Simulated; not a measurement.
## Geometry relaxation of HfO$_{2}$

- system: HfO$_{2}$ (Fm-3m, 3 atoms in the cell)
- method: DFT, PBE, paw_fr, spin-orbit coupling

The structure was made by a generator, so it may or may not be a known phase. Figures and captions count atoms from 1; the log counts them from 0 in places.

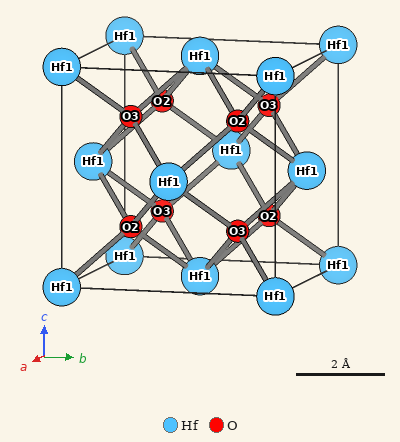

**Figure 1.** The structure as given in the input (ball-and-stick view of the cell 4 times as large as that of the calculation, set on its symmetry axes, seen slightly off an axis; atoms are numbered from 1 in the order of the input). An atom can appear more than once, as a periodic image. Near neighbours in the periodic cell (some may lie outside the picture): Hf has 8 O at 2.21 Å; O has 4 Hf at 2.21 Å.

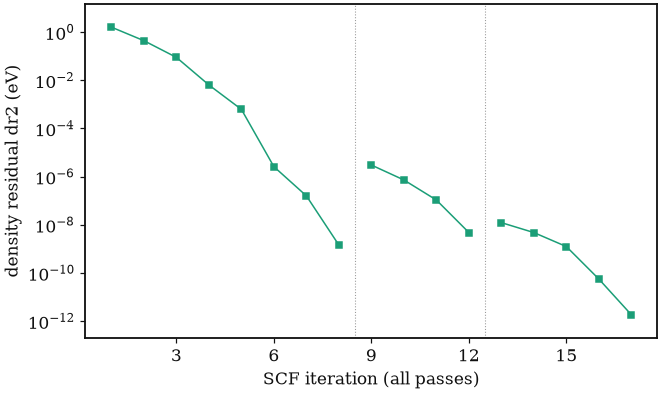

**Figure 2.** Convergence of the self-consistent field: density residual dr2 against the SCF iteration. The dotted lines part the SCF passes of the relaxation: geometry steps, rejected trials and re-solves on a re-selected basis. The passes take 8, 4 and 5 iterations.

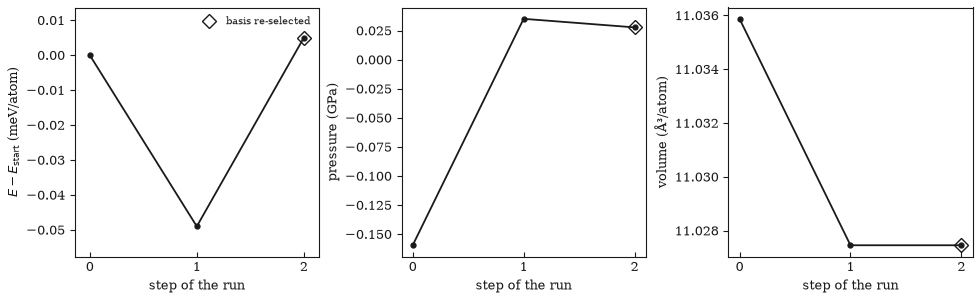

**Figure 3.** Progress of the relaxation, step by step (the first geometry is step 0 here and step 1 in the log). The atoms keep their places relative to the cell (all moves are under 0.005 Å). The volume changes by −0.1 %, with a = b = c 5.097 → 5.096 Å (0.0 %). The space group stays Fm-3m (No. 225). After 1 geometry step the energy has fallen by next to nothing (0.0 meV per atom). All forces vanish by symmetry, so only the cell relaxes. Pressure: −0.16 GPa at the start and 0.03 GPa at the end. A last SCF at the same geometry on a re-selected plane-wave basis shifts the energy by +0.1 meV per atom.

The input that produced these results follows, with the program's output.

The input:
```yaml
crystal:
  lattice:
    - [0.0, 2.5485864389, 2.5485864389]
    - [2.5485864389, 0.0, 2.5485864389]
    - [2.5485864389, 2.5485864389, 0.0]
  atoms:
    - { symbol: Hf, position: [0.0, 0.0, 0.0] }
    - { symbol: O, position: [0.75, 0.75, 0.75] }
    - { symbol: O, position: [0.25, 0.25, 0.25] }
basis:
  ecutwfc: 420
  xc_grid: 2
kpoints:
  mp_grid: { grid: [8, 8, 8] }
hamiltonian:
  xc: pbe
  pseudopotentials: { kind: paw_fr }
scf:
  occupations: { method: cold, width: 0.1 }
output:
  forces: true
  eigenvalues: true
  stress: true
relax:
  adjacent_minimum: "off"
  f_tol: 0.01
  max_steps: 80
  cell: { stress_tol: 0.05 }
magnetization:
  noncollinear: true
  spin_orbit: true
```

Launched with:
```bash
dft run input.yaml --threads 1 --pin off --max-ram 2560MiB --backend cpu --events-out ev --progress --plain --runs-dir out
```

Log:
```
Engine: dft, aarch64-unknown-linux-gnu
Pseudopotentials: kind: paw_fr
Pseudopotential: Hf, paw_fr, valence charge 26, recommended cutoff 420 eV (normal), Hf.paw#standard-fr
Pseudopotential: O, paw_fr, valence charge 6, recommended cutoff 420 eV (normal), O.paw#standard-fr
Functional definition: PBE
  parameter kappa = 0.804
  parameter beta = 0.06672455060314922
  exchange = pbe_x(kappa = kappa, mu = beta*pi^2/3)
  correlation = pbe_c(beta = beta)
non-collinear run that drives no moment, with spin-orbit: no starting moment large enough to seed its density (crystal.atoms[].spin), no starting occupations that ask for one, no magnetisation constraint and no magnetic field, so the semilocal B_xc is pinned to zero
Crystal: 3 atoms, lattice volume = 33.108 Å³
Basis set: ecut = 420 eV, 645 PW (Γ), exchange–correlation on 50×50×50 points (8 copies of the dense FFT grid, shifted against one another)
Bands: 46, of which v1, the nominal top of the filled ones, is band 38 counted from 1 (37 counted from 0)
Symmetry: 48 space group operations + 48 with time reversal
Magnetic group: BNS 225.117 (UNI 1619), of the structure as read, at distance tolerance 3.2e-5 Å
k-points: 29 of 512
Projection manifold: j_resolved (fully-relativistic pseudo-atomic orbitals)
Non-local potential: Hf, projectors of the file, l = 0: 3, l = 1: 4, l = 2: 4, l = 3: 6
Non-local potential: O, projectors of the file, l = 0: 2, l = 1: 4, l = 2: 2
PAW form: soft (Blöchl's): semilocal exchange-correlation on the pseudo side does not see the compensation charge
PAW one-centre angular grid: Hf, 590 points (default); XC on 64 Gauss nodes
PAW one-centre angular grid: O, 110 points (default); XC on 64 Gauss nodes
Initial density: superposition of atomic densities (chi_scale 0.1, normalization cell, long waves kept (reshape's long-wave potential 0.00 eV rms))
Initial wavefunctions: pseudopotential atomic-orbital guess
Functional: x = pbe(κ = 0.804, μ = 0.2195149727645171), c = pbe(β = 0.06672455060314922)
SCF iter   1: F=—  HF=-16880.446757 eV  |F-HF|=—  |Δ(HF+E_count)|=         —  Δρ=8.01e-2  dr2=1.61e0  dr2_m=0.00e0 (ungated)  ethr=3.10e-3  |M|=0.00e0 ∫|m|=0.00e0 μB  |m|>n=0.0e0 m-floor=0.0e0 τ_xc=0.0e0  β_m=0.30  ⟨swp⟩=5.5  Hψ=2664  notcnv=0
preconditioner: auto → none  [insulator: Δε(μ)=3.074 eV  Ē_g=18.927 eV  σ=0.100 eV  W_gap=1.00  n_scr=14 (ndim 8)  ℏωp=38.7 eV  f_vac=0.002  D(μ)=-0.00/eV (n_scr^D=0)  ε∞_Penn≈5.2]
SCF iter   2: F=—  HF=-16880.060590 eV  |F-HF|=—  |Δ(HF+E_count)|=   3.86e-1  S|Δr|=    0.00e0  Δρ=4.47e-2  dr2=4.41e-1  dr2_m=0.00e0 (ungated)  ethr=3.10e-3  |M|=0.00e0 ∫|m|=0.00e0 μB  |m|>n=0.0e0 m-floor=0.0e0 τ_xc=0.0e0  β_m=0.41  ⟨swp⟩=2.0  Hψ=1312  notcnv=0  defer=106
SCF iter   3: F=—  HF=-16880.012398 eV  |F-HF|=—  |Δ(HF+E_count)|=   4.82e-2  S|Δr|=    0.00e0  Δρ=2.43e-2  dr2=8.95e-2  dr2_m=0.00e0 (ungated)  ethr=1.16e-3  |M|=0.00e0 ∫|m|=0.00e0 μB  |m|>n=0.0e0 m-floor=0.0e0 τ_xc=0.0e0  β_m=0.42  ⟨swp⟩=2.1  Hψ=1116  notcnv=0  defer=106
SCF iter   4: F=—  HF=-16880.018914 eV  |F-HF|=—  |Δ(HF+E_count)|=   6.52e-3  S|Δr|=    0.00e0  Δρ=6.79e-3  dr2=6.40e-3  dr2_m=0.00e0 (ungated)  ethr=2.35e-4  |M|=0.00e0 ∫|m|=0.00e0 μB  |m|>n=0.0e0 m-floor=0.0e0 τ_xc=0.0e0  β_m=0.56  ⟨swp⟩=2.0  Hψ=1228  notcnv=0  defer=106
SCF iter   5: F=—  HF=-16880.023310 eV  |F-HF|=—  |Δ(HF+E_count)|=   4.40e-3  S|Δr|=    0.00e0  Δρ=2.18e-3  dr2=6.20e-4  dr2_m=0.00e0 (ungated)  ethr=1.68e-5  |M|=0.00e0 ∫|m|=0.00e0 μB  |m|>n=0.0e0 m-floor=0.0e0 τ_xc=0.0e0  β_m=0.60  ⟨swp⟩=2.3  Hψ=1083  notcnv=0  defer=106
SCF iter   6: F=—  HF=-16880.023434 eV  |F-HF|=—  |Δ(HF+E_count)|=   1.24e-4  S|Δr|=    0.00e0  Δρ=1.77e-4  dr2=2.59e-6  dr2_m=0.00e0 (ungated)  ethr=1.63e-6  |M|=0.00e0 ∫|m|=0.00e0 μB  |m|>n=0.0e0 m-floor=0.0e0 τ_xc=0.0e0  β_m=0.66  ⟨swp⟩=2.0  Hψ=1097  notcnv=0  defer=106
SCF iter   7: F=—  HF=-16880.023434 eV  |F-HF|=—  |Δ(HF+E_count)|=   1.06e-7  S|Δr|=    0.00e0  Δρ=3.63e-5  dr2=1.59e-7  dr2_m=0.00e0 (ungated)  ethr=6.82e-9  |M|=0.00e0 ∫|m|=0.00e0 μB  |m|>n=0.0e0 m-floor=0.0e0 τ_xc=0.0e0  β_m=0.74  ⟨swp⟩=2.0  Hψ=1187  notcnv=0  defer=106
SCF iter   8: F=-16880.023434 eV  HF=-16880.023434 eV  |F-HF|=3.43e-9  |Δ(HF+E_count)|=   1.70e-7  S|Δr|=    0.00e0  Δρ=3.20e-6  dr2=1.44e-9  dr2_m=0.00e0 (ungated)  ethr=2.63e-10  |M|=0.00e0 ∫|m|=0.00e0 μB  |m|>n=0.0e0 m-floor=0.0e0 τ_xc=0.0e0  ⟨swp⟩=10.3  Hψ=3001  notcnv=0
SCF 1 converged in 8 iterations: F = -16880.023434 eV  dr2 = 1.44e-9
  greatest PAW one-centre occupation: 0.999 electrons in one spin orbital (limit 2), on the Hf atom at site 0 (counted from 0), in its partial waves of l = 0
relax step   1: F+E_penalty+E_count = -16880.02343391 eV  Δ(F+E_penalty+E_count) = +0.000e0 eV  max|allowed force component| = 3.084e-18 eV/Å  Δτ_max = 0.0000 Å  P = -0.160 GPa  Ω = 33.108 Å³  (8 SCF iters, dr2 threshold 1.00e-7 eV, accepted)
Crystal: 3 atoms, lattice volume = 33.082 Å³
Projection manifold: j_resolved (fully-relativistic pseudo-atomic orbitals)
Initial density: handed on by an earlier stage of this run
Initial wavefunctions: those handed on with the density
iter 1 solved again at ethr=1.10e-8 eV; its pass at ethr=3.10e-3 eV (dr2=4.17e-6 eV) is discarded
SCF iter   1: F=—  HF=-16880.023582 eV  |F-HF|=—  |Δ(HF+E_count)|=         —  Δρ=1.03e-4  dr2=3.03e-6  dr2_m=0.00e0 (ungated)  ethr=1.10e-8  |M|=0.00e0 ∫|m|=0.00e0 μB  |m|>n=0.0e0 m-floor=0.0e0 τ_xc=0.0e0  β_m=0.30  ⟨swp⟩=2.0  Hψ=2832  notcnv=0
preconditioner: auto → none  [insulator: Δε(μ)=3.752 eV  Ē_g=18.213 eV  σ=0.100 eV  W_gap=1.00  n_scr=14 (ndim 8)  ℏωp=38.7 eV  f_vac=0.071  D(μ)=0.00/eV (n_scr^D=0)  ε∞_Penn≈5.5]
SCF iter   2: F=—  HF=-16880.023582 eV  |F-HF|=—  |Δ(HF+E_count)|=   6.55e-7  S|Δr|=    0.00e0  Δρ=4.31e-5  dr2=7.28e-7  dr2_m=0.00e0 (ungated)  ethr=7.97e-9  |M|=0.00e0 ∫|m|=0.00e0 μB  |m|>n=0.0e0 m-floor=0.0e0 τ_xc=0.0e0  β_m=0.41  ⟨swp⟩=2.0  Hψ=841  notcnv=0
SCF iter   3: F=—  HF=-16880.023581 eV  |F-HF|=—  |Δ(HF+E_count)|=   1.23e-7  S|Δr|=    0.00e0  Δρ=1.89e-5  dr2=1.07e-7  dr2_m=0.00e0 (ungated)  ethr=1.92e-9  |M|=0.00e0 ∫|m|=0.00e0 μB  |m|>n=0.0e0 m-floor=0.0e0 τ_xc=0.0e0  β_m=0.44  ⟨swp⟩=2.4  Hψ=1049  notcnv=0
SCF iter   4: F=-16880.023581 eV  HF=-16880.023581 eV  |F-HF|=2.43e-9  |Δ(HF+E_count)|=   3.37e-9  S|Δr|=    0.00e0  Δρ=5.61e-6  dr2=4.78e-9  dr2_m=0.00e0 (ungated)  ethr=1.67e-10  |M|=0.00e0 ∫|m|=0.00e0 μB  |m|>n=0.0e0 m-floor=0.0e0 τ_xc=0.0e0  ⟨swp⟩=4.1  Hψ=2230  notcnv=0
SCF 2 converged in 4 iterations: F = -16880.023581 eV  dr2 = 4.78e-9
relax step   2: F+E_penalty+E_count = -16880.02358140 eV  Δ(F+E_penalty+E_count) = -1.475e-4 eV  max|allowed force component| = 2.246e-17 eV/Å  Δτ_max = 0.0000 Å  P = +0.035 GPa  Ω = 33.082 Å³  energy of the carried Pulay correction = +1.376e-4 eV  (4 SCF iters, dr2 threshold 6.36e-8 eV, accepted)
Projection manifold: j_resolved (fully-relativistic pseudo-atomic orbitals)
Initial wavefunctions: pseudopotential atomic-orbital guess (no wavefunctions were taken with the density)
iter 1 solved again at ethr=3.80e-9 eV; its pass at ethr=3.10e-3 eV (dr2=1.45e-6 eV) is discarded
SCF iter   1: F=—  HF=-16880.023419 eV  |F-HF|=—  |Δ(HF+E_count)|=         —  Δρ=1.24e-5  dr2=1.23e-8  dr2_m=0.00e0 (ungated)  ethr=3.80e-9  |M|=0.00e0 ∫|m|=0.00e0 μB  |m|>n=0.0e0 m-floor=0.0e0 τ_xc=0.0e0  β_m=0.30  ⟨swp⟩=4.1  Hψ=4988  notcnv=0
SCF iter   2: F=—  HF=-16880.023419 eV  |F-HF|=—  |Δ(HF+E_count)|=   5.06e-8  S|Δr|=    0.00e0  Δρ=7.34e-6  dr2=4.76e-9  dr2_m=0.00e0 (ungated)  ethr=3.25e-11  |M|=0.00e0 ∫|m|=0.00e0 μB  |m|>n=0.0e0 m-floor=0.0e0 τ_xc=0.0e0  β_m=0.39  ⟨swp⟩=2.1  Hψ=1151  notcnv=0
SCF iter   3: F=—  HF=-16880.023419 eV  |F-HF|=—  |Δ(HF+E_count)|=   2.95e-9  S|Δr|=    0.00e0  Δρ=4.04e-6  dr2=1.25e-9  dr2_m=0.00e0 (ungated)  ethr=1.25e-11  |M|=0.00e0 ∫|m|=0.00e0 μB  |m|>n=0.0e0 m-floor=0.0e0 τ_xc=0.0e0  β_m=0.50  ⟨swp⟩=2.1  Hψ=791  notcnv=0
SCF iter   4: F=—  HF=-16880.023419 eV  |F-HF|=—  |Δ(HF+E_count)|=   1.51e-9  S|Δr|=    0.00e0  Δρ=5.41e-7  dr2=5.60e-11  dr2_m=0.00e0 (ungated)  ethr=3.28e-12  |M|=0.00e0 ∫|m|=0.00e0 μB  |m|>n=0.0e0 m-floor=0.0e0 τ_xc=0.0e0  β_m=0.53  ⟨swp⟩=2.0  Hψ=1102  notcnv=0
SCF iter   5: F=-16880.023419 eV  HF=-16880.023419 eV  |F-HF|=7.28e-12  |Δ(HF+E_count)|=  5.09e-11  S|Δr|=    0.00e0  Δρ=1.08e-7  dr2=1.84e-12  dr2_m=0.00e0 (ungated)  ethr=1.00e-12  |M|=0.00e0 ∫|m|=0.00e0 μB  |m|>n=0.0e0 m-floor=0.0e0 τ_xc=0.0e0  ⟨swp⟩=6.0  Hψ=3215  notcnv=0
SCF 3 converged in 5 iterations: F = -16880.023419 eV  dr2 = 1.84e-12
relax step   3: F+E_penalty+E_count = -16880.02341862 eV  Δ(F+E_penalty+E_count) = +1.628e-4 eV  max|allowed force component| = 2.265e-17 eV/Å  Δτ_max = 0.0000 Å  P = +0.028 GPa  Ω = 33.082 Å³  stress off target by 2.78e-2 GPa  SCF on the basis re-selected at this cell (its energy is not comparable with the rows above)  (5 SCF iters)
basis re-selected at this cell: Δ(F+E_penalty+E_count) = +1.628e-4 eV, ΔP = -0.007 GPa vs the last step (what re-selecting the basis moved, of the pressure what is left beyond the Pulay correction that the steps carried, after the strain that the cell walked since its last selection, with what the two solves' SCF thresholds leave and, on support functions, any second-order correction that the steps lacked; it is no measure of the basis error at this ecutwfc). This SCF's stress stands 2.78e-2 GPa from its target on what of the cell is left free (relax.cell.stress_tol is 5.00e-2 GPa) and its largest allowed force component is 2.26e-17 eV/Å (relax.f_tol is 1.00e-2 eV/Å): within both
SCF converged after 5 iterations
Stability not checked: this state was not tested for a lower state beside it, because cold or Methfessel-Paxton smearing, or corrected tetrahedra, fill the levels in a way that the test cannot read (fill_not_monotonic; see scf.lower_state_search)
Magnetization: |M| = 0.0000 μB,  M = (+0.0000, +0.0000, +0.0000) μB
Absolute magnetization: 0.0000 μB (∫|m|)
  site 0: m = (+0.0000, +0.0000, +0.0000) μB, |m| = 0.0000 μB  (R = 0.91 Å)
  site 1: m = (+0.0000, +0.0000, +0.0000) μB, |m| = 0.0000 μB  (R = 0.91 Å)
  site 2: m = (+0.0000, +0.0000, +0.0000) μB, |m| = 0.0000 μB  (R = 0.91 Å)
Free energy (F): -16880.023419 eV
Harris-Foulkes:  -16880.023419 eV  (|F-HF|=7.28e-12)
Internal energy: -16880.023419 eV  (E = F + TS)
E sigma→0 (E₀):  -16880.023419 eV
Fermi energy:    17.696707 eV
Step filling:    the computed levels leave a gap of 3.7518 eV = 37.5 smearing widths at the electron count; against every level under it full and every level over it empty, smearing changes F+E_penalty+E_count by +7.96e-159 meV and its σ→0 estimate by -3.30e-154 meV
--- Per-component energies (eV) ---
  E_band       = 41.055569
  E_kinetic    = 771.082261
  E_local      = -5778.805128  (includes V_loc(G=0)·N_el)
  E_nonlocal   = -1148.925136
  E_hartree    = 2647.943881
  E_xc         = -447.280679
  E_vxc        = -454.557120  (∫ρ·V_xc dr)
  E_paw        = -7260.762109  (= ΣΔE_a)
  E_vpaw       = 1356.367996  (= ΣTr[D̂ρ^β])
  E_aug_tail   = 0.005006  (compensation charges beyond the density's cutoff)
  E_ewald      = -5663.281516
  E_smearing   = 0.000000  (= −TS)
  E_closure    = -0.000000  (closes the sum)
  Σ components = -16880.023419   (vs F -16880.023419, Δ=0.00e0)
--- Forces (eV/Å), atoms counted from 1 ---
  atom   1  Hf    -0.00000000     0.00000000    -0.00000000
  atom   2  O     -0.00000000    -0.00000000    -0.00000000
  atom   3  O      0.00000000     0.00000000     0.00000000
  max |Σ_I F_I| component: 2.31e-18 eV/Å
--- Stress (GPa, compression-positive) ---
        0.027759      -0.000000      -0.000000
       -0.000000       0.027759       0.000000
       -0.000000      -0.000000       0.027759
  P = ⅓ Tr σ = 0.0278 GPa (0.278 kbar)
--- Band table (eV; the first three rows and the last of 29) ---
  k-point 0: bands = ["-45.2323", "-45.2323", "-19.4913", "-19.4913", "-11.6927", "-11.6927", "-11.6927", "-11.6927", "-2.9291", "-2.9291", "-0.1455", "-0.1455", "3.9402", "3.9402", "3.9402", "3.9402", "4.0656", "4.0656", "5.6488", "5.6488", "5.6961", "5.6961", "5.6961", "5.6961", "5.8336", "5.8336", "10.4382", "10.4382", "10.4382", "10.4382", "10.4796", "10.4796", "15.0325", "15.0325", "15.1858", "15.1858", "15.1858", "15.1858", "19.6051", "19.6051", "19.6051", "19.6051", "21.4199", "21.4199", "25.8946", "25.8946"]
  k-point 1: bands = ["-45.2304", "-45.2304", "-19.5033", "-19.5033", "-11.7577", "-11.7577", "-11.7019", "-11.7019", "-2.7248", "-2.7248", "-0.2827", "-0.2827", "3.9398", "3.9398", "3.9426", "3.9426", "4.0466", "4.0466", "5.6527", "5.6527", "5.6939", "5.6939", "5.6950", "5.6950", "5.8042", "5.8042", "10.5907", "10.5907", "10.6120", "10.6120", "10.8730", "10.8730", "14.6496", "14.6496", "14.8313", "14.8313", "14.9090", "14.9090", "19.8599", "19.8599", "19.9004", "19.9004", "22.0267", "22.0267", "25.2835", "25.2835"]
  k-point 2: bands = ["-45.2258", "-45.2258", "-19.5322", "-19.5322", "-11.9062", "-11.9062", "-11.7240", "-11.7240", "-2.2450", "-2.2450", "-0.5638", "-0.5638", "3.9391", "3.9391", "3.9491", "3.9491", "4.0105", "4.0105", "5.6630", "5.6630", "5.6900", "5.6900", "5.6925", "5.6925", "5.7547", "5.7547", "10.9602", "10.9602", "10.9837", "10.9837", "11.8331", "11.8331", "13.7631", "13.7631", "14.2818", "14.2818", "14.4110", "14.4110", "20.2192", "20.2192", "20.3603", "20.3603", "22.6876", "22.6876", "24.8139", "24.8139"]
  k-point 28: bands = ["-45.2149", "-45.2149", "-19.5983", "-19.5983", "-12.0848", "-12.0848", "-11.9291", "-11.9291", "-1.1511", "-1.1511", "-0.9189", "-0.9189", "3.9501", "3.9501", "3.9539", "3.9539", "3.9602", "3.9602", "5.6774", "5.6774", "5.6849", "5.6849", "5.6940", "5.6940", "5.7009", "5.7009", "10.5164", "10.5164", "10.7066", "10.7066", "13.1099", "13.1099", "13.2779", "13.2779", "14.3334", "14.3334", "15.5457", "15.5457", "20.4917", "20.4917", "20.8104", "20.8104", "22.6642", "22.6642", "22.8174", "22.8174"]
--- Relaxed structure (2 steps of the walk, 2 accepted, 1 SCFs on fresh bases) ---
  F+E_penalty+E_count = -16880.02341862 eV   max|allowed force component| = 2.265e-17 eV/Å   (the final SCF, on the basis selected at the relaxed cell)
  cell:  # Å, volume = 33.0824 Å³
    - [2.5476860164477947e-35, 2.5479378021434598, 2.5479378021434598]
    - [2.5479378021434598, 7.32459729728741e-35, 2.5479378021434598]
    - [2.5479378021434598, 2.5479378021434598, 1.5923037602798727e-36]
  atoms:
    - { symbol: Hf, position: [1.5382661583053253e-35, -1.7219397294462598e-35, -7.182948585690111e-36] }
    - { symbol: O, position: [0.7499999999999999, 0.7499999999999999, 0.7499999999999999] }
    - { symbol: O, position: [0.25, 0.25, 0.25] }
```

Trajectory as extended XYZ (Å, eV, eV/Å), 3 frames, from step=1 to step=3:
```
3
Lattice="0.0000 2.5486 2.5486 2.5486 0.0000 2.5486 2.5486 2.5486 0.0000" Properties=species:S:1:pos:R:3:forces:R:3 step=1 energy=-16880.02343 pressure_GPa=-0.16
Hf    0.0000    0.0000    0.0000    0.0000   0.0000   0.0000
O     3.8229    3.8229    3.8229    0.0000   0.0000   0.0000
O     1.2743    1.2743    1.2743    0.0000   0.0000   0.0000
3
Lattice="0.0000 2.5479 2.5479 2.5479 0.0000 2.5479 2.5479 2.5479 0.0000" Properties=species:S:1:pos:R:3:forces:R:3 step=2 energy=-16880.02358 pressure_GPa=0.04
Hf    0.0000    0.0000    0.0000    0.0000   0.0000   0.0000
O     3.8219    3.8219    3.8219    0.0000   0.0000   0.0000
O     1.2740    1.2740    1.2740    0.0000   0.0000   0.0000
3
Lattice="0.0000 2.5479 2.5479 2.5479 0.0000 2.5479 2.5479 2.5479 0.0000" Properties=species:S:1:pos:R:3:forces:R:3 step=3 energy=-16880.02342 pressure_GPa=0.03
Hf    0.0000    0.0000    0.0000    0.0000   0.0000   0.0000
O     3.8219    3.8219    3.8219    0.0000   0.0000   0.0000
O     1.2740    1.2740    1.2740    0.0000   0.0000   0.0000
```

Key numbers:

| quantity | value |
| --- | --- |
| outcome | converged |
| space group (tolerance 0.01 Å) | Fm-3m (225) |
| electrons treated | 38 |
| free energy | −16880.0234 eV |
| Fermi energy | 17.697 eV |
| gap on the k-point mesh | 3.75 eV |
| net moment of the cell | 0.00 μB |
| integrated absolute moment | 0.00 μB |
| pressure | 0.03 GPa |
| final volume | 33.08 Å³ |
| largest force (length of the vector) at the end | under 0.001 eV/Å |
| final cell | a = 3.603 Å, b = 3.603 Å, c = 3.603 Å, α = 60.00°, β = 60.00°, γ = 60.00° |
| hardware | 1 thread of Arm Neoverse N1, 60 GiB of memory available, shared host |
| wall time | 41 s |
| peak memory | 0.45 GiB |

Remarks:

Settings chosen away from the usual ones: basis.xc_grid set to 2; scf.occupations.method set to cold (from gaussian); scf.occupations.width set to 0.1 (from 0.02); hamiltonian.pseudopotentials set to {"kind": "paw_fr"}; magnetization set to {"noncollinear": true, "spin_orbit": true}.
